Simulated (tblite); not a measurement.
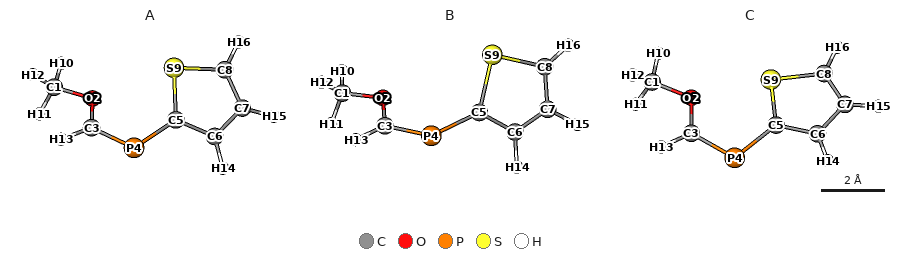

3 geometries from one relaxation of C$_{6}$H$_{7}$OPS, in shuffled order. The picture is a ball-and-stick view, seen at a tilt.

The calculation used GFN2-xTB geometry optimisation, gas phase (tblite 0.8.0). 

### Order the frames from highest to lowest energy.

B, A, C. They are steps 0, 73, 119, at +32.9 kcal/mol, +1.41 kcal/mol relative to the last. The energy falls by 32.9 kcal/mol in 119 geometry steps. The largest move after the best rigid fit is that of S9, 1.39 Å. Largest moves by element: S 1.39 Å, H 1.16 Å, C 0.79 Å, P 0.76 Å, O 0.31 Å. Some distances before and after: O2–S9 3.838 → 2.623 Å, C5–S9 1.912 → 1.740 Å, C8–S9 1.815 → 1.715 Å, C6–C7 1.345 → 1.405 Å. Among the angles between lasting bonds that change: C3–P4–C5 123.8° → 102.7°, S9–C8–H16 127.5° → 119.3°, C6–C5–S9 102.5° → 110.5°. Groups turn about P4–C5 by about 50°.

The GFN2-xTB geometry optimisation behind this (16 atoms in its input) needed 0.83 s on one thread of Arm Neoverse V2, with a peak memory of 0.18 GiB. The host was shared with other jobs, which can slow a run.
